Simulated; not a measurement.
**Ge2H7: molecular dynamics (part 1 of 3)**

- system: Ge2H7, multiplicity 2
- method: UKS PBE0/def2-SVP

It belongs to a series of runs on one base structure; here: dynamics from the highest image of the converged band. Figures and captions count atoms from 1; the log counts them from 0 in places.

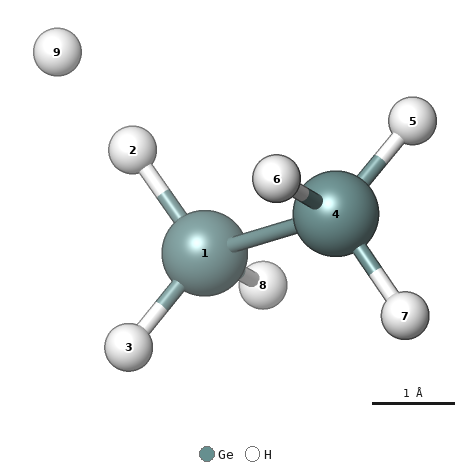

The input geometry (ball-and-stick view, seen at a tilt; atoms are numbered from 1 in the order of the input). Sticks mark near contacts. Bond lengths as drawn: Ge–Ge 2.42 Å and Ge–H 1.54 to 1.57 Å.

### Key numbers

```csv
quantity,value
outcome,finished
mean temperature over the second half,79 K
trajectory,"200 steps, 100 fs"
ensemble,nve
temperature in the input,100.0 K
time step,0.5 fs
potential energy (last step),−113119.0245 eV
mean-field energy (last step),−113119.0245 eV
⟨S²⟩ (last step),0.750
largest force (length of the vector) (last step),0.395 eV/Å
hardware,"4 threads of AMD EPYC (Zen 3), 24 GiB of memory available, shared host"
wall time,5.4 min (CPU time 19 min)
peak memory,0.35 GiB
```

### Remarks

So short a trajectory is not equilibrated.

### The input
```yaml
crystal:
  periodic: [false, false, false]
  atoms:
    - { symbol: Ge, position_ang: [0.083808, 0.060698, 0.001605] }
    - { symbol: H, position_ang: [-0.149441, -0.099041, 1.545897] }
    - { symbol: H, position_ang: [1.596508, 0.224074, -0.240711] }
    - { symbol: Ge, position_ang: [-1.134429, 1.983751, -0.830591] }
    - { symbol: H, position_ang: [-2.645299, 1.795569, -0.602399] }
    - { symbol: H, position_ang: [-0.679507, 3.259097, -0.098041] }
    - { symbol: H, position_ang: [-0.882428, 2.165136, -2.339086] }
    - { symbol: H, position_ang: [-0.390159, -1.23054, -0.692423] }
    - { symbol: H, position_ang: [-0.320652, -0.322444, 3.069249] }
magnetization:
  spin_polarized: true
  initial_magnetization: 1
basis:
  gaussian: { orbitals: def2-SVP }
hamiltonian:
  xc: pbe0
md:
  timestep: 0.5
  n_steps: 200
  ensemble: nve
  temperature: 100.0
  initial_velocities: maxwell_boltzmann
  seed: 2418
```

Launch command:
```bash
dft run input.yaml --threads 4 --pin off --max-ram 5120MiB --backend cpu --events-out ev --progress --plain --runs-dir out
```

### Output
```
Engine: dft, x86_64-unknown-linux-gnu
Functional definition: PBE0
  parameter a = 0.25
  parameter kappa = 0.804
  parameter beta = 0.06672455060314922
  exchange = (1 - a)*pbe_x(kappa = kappa, mu = beta*pi^2/3) + a*exact_x
  correlation = pbe_c(beta = beta)
1070 factors; integrals over basis functions are off by at most 3.6e-4 eV
mean field evaluation 1: about -113118.4483 eV, gradient 1.3e1 eV
mean field evaluation 2: about -113118.7772 eV, gradient 1.1e1 eV
mean field evaluation 4: about -113118.9997 eV, gradient 3.8e-1 eV
mean field evaluation 8: about -113119.0050 eV, gradient 1.6e-2 eV
mean field evaluation 16: about -113119.0050 eV, gradient 3.0e-5 eV
mean field -113119.00497188 eV, -4157.0467579010 hartree, gradient 3.0e-5 eV, S^2 0.753291; 0 other end points of the search recorded, 0 dependent functions left out
the calculation of the forces begins
reference -113119.00500524 eV, -4157.0467591271 hartree; 36, 35 occupied and 63, 64 virtual orbitals, 1070 factors
md step     0: t =     0.00 fs  T =   100.0 K  F+E_penalty+E_count = -113119.00497188 eV  E_kin = 0.090482 eV  conserved = -113118.91448988 eV  (27 SCF iters)
these checks for a lower state are left out or cut short: starts, cluster_reference, orbital_swaps, neighbouring_geometries, increment
1070 factors; integrals over basis functions are off by at most 3.6e-4 eV
mean field -113119.00315387 eV, -4157.0466910905 hartree, gradient 8.5e-6 eV, S^2 0.753255; 0 other end points of the search recorded, 0 dependent functions left out
the calculation of the forces begins
reference -113119.00318723 eV, -4157.0466923166 hartree; 36, 35 occupied and 63, 64 virtual orbitals, 1070 factors
md step     1: t =     0.50 fs  T =    98.0 K  F+E_penalty+E_count = -113119.00315387 eV  E_kin = 0.088675 eV  conserved = -113118.91447843 eV  (26 SCF iters)
[... from here on the SCF iterations and repeated set-up lines of each step are left out, up to the last step ...]
md step     2: t =     1.00 fs  T =    92.4 K  F+E_penalty+E_count = -113118.99808418 eV  E_kin = 0.083651 eV  conserved = -113118.91443361 eV  (26 SCF iters)
md step     3: t =     1.50 fs  T =    84.1 K  F+E_penalty+E_count = -113118.99049626 eV  E_kin = 0.076135 eV  conserved = -113118.91436113 eV  (25 SCF iters)
md step     4: t =     2.00 fs  T =    74.4 K  F+E_penalty+E_count = -113118.98155516 eV  E_kin = 0.067282 eV  conserved = -113118.91427283 eV  (25 SCF iters)
md step     5: t =     2.50 fs  T =    64.6 K  F+E_penalty+E_count = -113118.97267150 eV  E_kin = 0.058487 eV  conserved = -113118.91418455 eV  (24 SCF iters)
md step     6: t =     3.00 fs  T =    56.5 K  F+E_penalty+E_count = -113118.96525071 eV  E_kin = 0.051138 eV  conserved = -113118.91411277 eV  (23 SCF iters)
md step     7: t =     3.50 fs  T =    51.2 K  F+E_penalty+E_count = -113118.96042719 eV  E_kin = 0.046355 eV  conserved = -113118.91407233 eV  (23 SCF iters)
md step     8: t =     4.00 fs  T =    49.5 K  F+E_penalty+E_count = -113118.95883935 eV  E_kin = 0.044768 eV  conserved = -113118.91407118 eV  (23 SCF iters)
md step     9: t =     4.50 fs  T =    51.3 K  F+E_penalty+E_count = -113118.96050637 eV  E_kin = 0.046398 eV  conserved = -113118.91410880 eV  (24 SCF iters)
md step    10: t =     5.00 fs  T =    56.0 K  F+E_penalty+E_count = -113118.96483581 eV  E_kin = 0.050659 eV  conserved = -113118.91417643 eV  (23 SCF iters)
md step    11: t =     5.50 fs  T =    62.4 K  F+E_penalty+E_count = -113118.97075883 eV  E_kin = 0.056500 eV  conserved = -113118.91425921 eV  (24 SCF iters)
md step    12: t =     6.00 fs  T =    69.2 K  F+E_penalty+E_count = -113118.97695717 eV  E_kin = 0.062616 eV  conserved = -113118.91434100 eV  (25 SCF iters)
md step    13: t =     6.50 fs  T =    74.8 K  F+E_penalty+E_count = -113118.98212129 eV  E_kin = 0.067714 eV  conserved = -113118.91440696 eV  (25 SCF iters)
md step    14: t =     7.00 fs  T =    78.2 K  F+E_penalty+E_count = -113118.98518542 eV  E_kin = 0.070739 eV  conserved = -113118.91444665 eV  (25 SCF iters)
md step    15: t =     7.50 fs  T =    78.5 K  F+E_penalty+E_count = -113118.98549499 eV  E_kin = 0.071040 eV  conserved = -113118.91445513 eV  (25 SCF iters)
md step    16: t =     8.00 fs  T =    75.7 K  F+E_penalty+E_count = -113118.98288713 eV  E_kin = 0.068454 eV  conserved = -113118.91443312 eV  (24 SCF iters)
md step    17: t =     8.50 fs  T =    70.0 K  F+E_penalty+E_count = -113118.97768391 eV  E_kin = 0.063299 eV  conserved = -113118.91438536 eV  (25 SCF iters)
md step    18: t =     9.00 fs  T =    62.2 K  F+E_penalty+E_count = -113118.97061648 eV  E_kin = 0.056295 eV  conserved = -113118.91432106 eV  (25 SCF iters)
md step    19: t =     9.50 fs  T =    53.5 K  F+E_penalty+E_count = -113118.96269406 eV  E_kin = 0.048445 eV  conserved = -113118.91424896 eV  (25 SCF iters)
md step    20: t =    10.00 fs  T =    45.2 K  F+E_penalty+E_count = -113118.95505233 eV  E_kin = 0.040873 eV  conserved = -113118.91417942 eV  (24 SCF iters)
md step    21: t =    10.50 fs  T =    38.3 K  F+E_penalty+E_count = -113118.94878993 eV  E_kin = 0.034668 eV  conserved = -113118.91412192 eV  (28 SCF iters)
md step    22: t =    11.00 fs  T =    34.0 K  F+E_penalty+E_count = -113118.94481800 eV  E_kin = 0.030734 eV  conserved = -113118.91408407 eV  (24 SCF iters)
md step    23: t =    11.50 fs  T =    32.8 K  F+E_penalty+E_count = -113118.94373701 eV  E_kin = 0.029666 eV  conserved = -113118.91407104 eV  (21 SCF iters)
md step    24: t =    12.00 fs  T =    35.0 K  F+E_penalty+E_count = -113118.94575383 eV  E_kin = 0.031669 eV  conserved = -113118.91408488 eV  (21 SCF iters)
md step    25: t =    12.50 fs  T =    40.4 K  F+E_penalty+E_count = -113118.95064915 eV  E_kin = 0.036525 eV  conserved = -113118.91412422 eV  (21 SCF iters)
md step    26: t =    13.00 fs  T =    48.2 K  F+E_penalty+E_count = -113118.95780024 eV  E_kin = 0.043616 eV  conserved = -113118.91418421 eV  (23 SCF iters)
md step    27: t =    13.50 fs  T =    57.5 K  F+E_penalty+E_count = -113118.96625817 eV  E_kin = 0.052001 eV  conserved = -113118.91425715 eV  (24 SCF iters)
md step    28: t =    14.00 fs  T =    66.9 K  F+E_penalty+E_count = -113118.97487203 eV  E_kin = 0.060539 eV  conserved = -113118.91433311 eV  (25 SCF iters)
md step    29: t =    14.50 fs  T =    75.2 K  F+E_penalty+E_count = -113118.98244785 eV  E_kin = 0.068047 eV  conserved = -113118.91440103 eV  (25 SCF iters)
md step    30: t =    15.00 fs  T =    81.2 K  F+E_penalty+E_count = -113118.98792405 eV  E_kin = 0.073473 eV  conserved = -113118.91445057 eV  (24 SCF iters)
md step    31: t =    15.50 fs  T =    84.1 K  F+E_penalty+E_count = -113118.99053905 eV  E_kin = 0.076066 eV  conserved = -113118.91447266 eV  (26 SCF iters)
md step    32: t =    16.00 fs  T =    83.4 K  F+E_penalty+E_count = -113118.98996910 eV  E_kin = 0.075507 eV  conserved = -113118.91446221 eV  (26 SCF iters)
md step    33: t =    16.50 fs  T =    79.6 K  F+E_penalty+E_count = -113118.98640609 eV  E_kin = 0.071987 eV  conserved = -113118.91441917 eV  (26 SCF iters)
md step    34: t =    17.00 fs  T =    73.2 K  F+E_penalty+E_count = -113118.98055427 eV  E_kin = 0.066205 eV  conserved = -113118.91434953 eV  (25 SCF iters)
md step    35: t =    17.50 fs  T =    65.5 K  F+E_penalty+E_count = -113118.97353195 eV  E_kin = 0.059267 eV  conserved = -113118.91426507 eV  (25 SCF iters)
md step    36: t =    18.00 fs  T =    58.0 K  F+E_penalty+E_count = -113118.96668352 eV  E_kin = 0.052502 eV  conserved = -113118.91418187 eV  (25 SCF iters)
md step    37: t =    18.50 fs  T =    52.2 K  F+E_penalty+E_count = -113118.96132856 eV  E_kin = 0.047212 eV  conserved = -113118.91411631 eV  (25 SCF iters)
md step    38: t =    19.00 fs  T =    49.1 K  F+E_penalty+E_count = -113118.95850104 eV  E_kin = 0.044419 eV  conserved = -113118.91408238 eV  (24 SCF iters)
md step    39: t =    19.50 fs  T =    49.3 K  F+E_penalty+E_count = -113118.95873510 eV  E_kin = 0.044648 eV  conserved = -113118.91408717 eV  (24 SCF iters)
md step    40: t =    20.00 fs  T =    52.9 K  F+E_penalty+E_count = -113118.96195523 eV  E_kin = 0.047826 eV  conserved = -113118.91412933 eV  (24 SCF iters)
md step    41: t =    20.50 fs  T =    58.9 K  F+E_penalty+E_count = -113118.96749690 eV  E_kin = 0.053298 eV  conserved = -113118.91419940 eV  (24 SCF iters)
md step    42: t =    21.00 fs  T =    66.3 K  F+E_penalty+E_count = -113118.97425163 eV  E_kin = 0.059969 eV  conserved = -113118.91428245 eV  (24 SCF iters)
md step    43: t =    21.50 fs  T =    73.5 K  F+E_penalty+E_count = -113118.98089717 eV  E_kin = 0.066534 eV  conserved = -113118.91436288 eV  (25 SCF iters)
md step    44: t =    22.00 fs  T =    79.3 K  F+E_penalty+E_count = -113118.98615121 eV  E_kin = 0.071726 eV  conserved = -113118.91442569 eV  (25 SCF iters)
md step    45: t =    22.50 fs  T =    82.4 K  F+E_penalty+E_count = -113118.98899998 eV  E_kin = 0.074539 eV  conserved = -113118.91446101 eV  (28 SCF iters)
md step    46: t =    23.00 fs  T =    82.2 K  F+E_penalty+E_count = -113118.98885548 eV  E_kin = 0.074390 eV  conserved = -113118.91446523 eV  (23 SCF iters)
md step    47: t =    23.50 fs  T =    78.7 K  F+E_penalty+E_count = -113118.98562401 eV  E_kin = 0.071185 eV  conserved = -113118.91443929 eV  (25 SCF iters)
md step    48: t =    24.00 fs  T =    72.2 K  F+E_penalty+E_count = -113118.97969248 eV  E_kin = 0.065304 eV  conserved = -113118.91438888 eV  (25 SCF iters)
md step    49: t =    24.50 fs  T =    63.6 K  F+E_penalty+E_count = -113118.97184341 eV  E_kin = 0.057521 eV  conserved = -113118.91432228 eV  (25 SCF iters)
md step    50: t =    25.00 fs  T =    54.0 K  F+E_penalty+E_count = -113118.96312301 eV  E_kin = 0.048874 eV  conserved = -113118.91424920 eV  (25 SCF iters)
md step    51: t =    25.50 fs  T =    44.8 K  F+E_penalty+E_count = -113118.95468388 eV  E_kin = 0.040504 eV  conserved = -113118.91417995 eV  (24 SCF iters)
md step    52: t =    26.00 fs  T =    37.0 K  F+E_penalty+E_count = -113118.94762205 eV  E_kin = 0.033498 eV  conserved = -113118.91412376 eV  (24 SCF iters)
md step    53: t =    26.50 fs  T =    31.8 K  F+E_penalty+E_count = -113118.94282864 eV  E_kin = 0.028741 eV  conserved = -113118.91408805 eV  (22 SCF iters)
md step    54: t =    27.00 fs  T =    29.6 K  F+E_penalty+E_count = -113118.94087158 eV  E_kin = 0.026794 eV  conserved = -113118.91407754 eV  (21 SCF iters)
md step    55: t =    27.50 fs  T =    30.8 K  F+E_penalty+E_count = -113118.94192001 eV  E_kin = 0.027827 eV  conserved = -113118.91409341 eV  (20 SCF iters)
md step    56: t =    28.00 fs  T =    34.9 K  F+E_penalty+E_count = -113118.94572213 eV  E_kin = 0.031588 eV  conserved = -113118.91413383 eV  (24 SCF iters)
md step    57: t =    28.50 fs  T =    41.4 K  F+E_penalty+E_count = -113118.95163730 eV  E_kin = 0.037444 eV  conserved = -113118.91419342 eV  (24 SCF iters)
md step    58: t =    29.00 fs  T =    49.1 K  F+E_penalty+E_count = -113118.95872190 eV  E_kin = 0.044458 eV  conserved = -113118.91426417 eV  (25 SCF iters)
md step    59: t =    29.50 fs  T =    56.9 K  F+E_penalty+E_count = -113118.96585887 eV  E_kin = 0.051523 eV  conserved = -113118.91433614 eV  (25 SCF iters)
md step    60: t =    30.00 fs  T =    63.6 K  F+E_penalty+E_count = -113118.97191666 eV  E_kin = 0.057518 eV  conserved = -113118.91439833 eV  (25 SCF iters)
md step    61: t =    30.50 fs  T =    67.9 K  F+E_penalty+E_count = -113118.97592105 eV  E_kin = 0.061480 eV  conserved = -113118.91444138 eV  (25 SCF iters)
md step    62: t =    31.00 fs  T =    69.4 K  F+E_penalty+E_count = -113118.97721238 eV  E_kin = 0.062756 eV  conserved = -113118.91445679 eV  (25 SCF iters)
md step    63: t =    31.50 fs  T =    67.6 K  F+E_penalty+E_count = -113118.97557146 eV  E_kin = 0.061131 eV  conserved = -113118.91444040 eV  (24 SCF iters)
md step    64: t =    32.00 fs  T =    62.9 K  F+E_penalty+E_count = -113118.97128292 eV  E_kin = 0.056890 eV  conserved = -113118.91439303 eV  (23 SCF iters)
md step    65: t =    32.50 fs  T =    56.1 K  F+E_penalty+E_count = -113118.96511803 eV  E_kin = 0.050797 eV  conserved = -113118.91432137 eV  (25 SCF iters)
md step    66: t =    33.00 fs  T =    48.6 K  F+E_penalty+E_count = -113118.95822563 eV  E_kin = 0.043988 eV  conserved = -113118.91423778 eV  (25 SCF iters)
md step    67: t =    33.50 fs  T =    41.8 K  F+E_penalty+E_count = -113118.95193740 eV  E_kin = 0.037780 eV  conserved = -113118.91415775 eV  (24 SCF iters)
md step    68: t =    34.00 fs  T =    36.9 K  F+E_penalty+E_count = -113118.94751953 eV  E_kin = 0.033422 eV  conserved = -113118.91409780 eV  (24 SCF iters)
md step    69: t =    34.50 fs  T =    35.2 K  F+E_penalty+E_count = -113118.94591738 eV  E_kin = 0.031847 eV  conserved = -113118.91407082 eV  (27 SCF iters)
md step    70: t =    35.00 fs  T =    37.0 K  F+E_penalty+E_count = -113118.94755565 eV  E_kin = 0.033472 eV  conserved = -113118.91408326 eV  (22 SCF iters)
md step    71: t =    35.50 fs  T =    42.1 K  F+E_penalty+E_count = -113118.95224245 eV  E_kin = 0.038111 eV  conserved = -113118.91413190 eV  (23 SCF iters)
md step    72: t =    36.00 fs  T =    49.7 K  F+E_penalty+E_count = -113118.95920809 eV  E_kin = 0.045001 eV  conserved = -113118.91420733 eV  (25 SCF iters)
md step    73: t =    36.50 fs  T =    58.5 K  F+E_penalty+E_count = -113118.96725948 eV  E_kin = 0.052965 eV  conserved = -113118.91429420 eV  (25 SCF iters)
md step    74: t =    37.00 fs  T =    67.0 K  F+E_penalty+E_count = -113118.97501752 eV  E_kin = 0.060642 eV  conserved = -113118.91437573 eV  (26 SCF iters)
md step    75: t =    37.50 fs  T =    73.8 K  F+E_penalty+E_count = -113118.98117612 eV  E_kin = 0.066738 eV  conserved = -113118.91443840 eV  (26 SCF iters)
md step    76: t =    38.00 fs  T =    77.6 K  F+E_penalty+E_count = -113118.98472431 eV  E_kin = 0.070252 eV  conserved = -113118.91447237 eV  (26 SCF iters)
md step    77: t =    38.50 fs  T =    78.1 K  F+E_penalty+E_count = -113118.98509903 eV  E_kin = 0.070625 eV  conserved = -113118.91447410 eV  (26 SCF iters)
md step    78: t =    39.00 fs  T =    74.9 K  F+E_penalty+E_count = -113118.98224615 eV  E_kin = 0.067801 eV  conserved = -113118.91444529 eV  (26 SCF iters)
md step    79: t =    39.50 fs  T =    68.7 K  F+E_penalty+E_count = -113118.97659690 eV  E_kin = 0.062205 eV  conserved = -113118.91439235 eV  (26 SCF iters)
md step    80: t =    40.00 fs  T =    60.4 K  F+E_penalty+E_count = -113118.96897367 eV  E_kin = 0.054650 eV  conserved = -113118.91432396 eV  (25 SCF iters)
md step    81: t =    40.50 fs  T =    51.1 K  F+E_penalty+E_count = -113118.96045085 eV  E_kin = 0.046201 eV  conserved = -113118.91425012 eV  (25 SCF iters)
md step    82: t =    41.00 fs  T =    42.0 K  F+E_penalty+E_count = -113118.95219243 eV  E_kin = 0.038011 eV  conserved = -113118.91418128 eV  (25 SCF iters)
md step    83: t =    41.50 fs  T =    34.4 K  F+E_penalty+E_count = -113118.94528717 eV  E_kin = 0.031161 eV  conserved = -113118.91412638 eV  (24 SCF iters)
md step    84: t =    42.00 fs  T =    29.3 K  F+E_penalty+E_count = -113118.94060317 eV  E_kin = 0.026510 eV  conserved = -113118.91409295 eV  (24 SCF iters)
md step    85: t =    42.50 fs  T =    27.2 K  F+E_penalty+E_count = -113118.93867300 eV  E_kin = 0.024588 eV  conserved = -113118.91408475 eV  (22 SCF iters)
```
